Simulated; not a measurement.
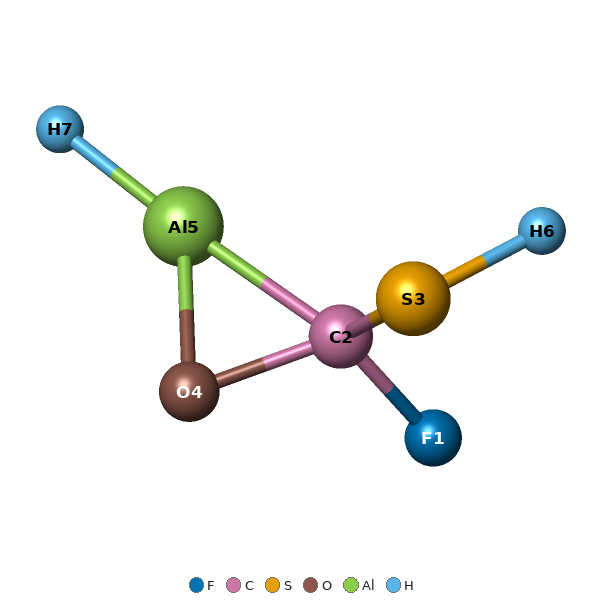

Sticks follow a distance rule. Harmonic vibrations computed with RKS PBE0-D4/def2-TZVP at a stationary point of the same level.

### How many imaginary frequencies does it have?

A minimum: no imaginary frequency, and the lowest mode lies at 135 cm⁻¹.

### List the wavenumbers.

15 modes: 135, 227, 307, 359, 402, 430, 446, 578, 711, 837, 947, 1024, 1111, 1999, 2716 cm⁻¹.

Time and hardware: the PBE0-D4/def2-TZVP vibrational analysis behind this (7 atoms in its input) took 2.4 min of wall time on 2 threads of Arm Neoverse V1. The host was shared, and the program was a development build.
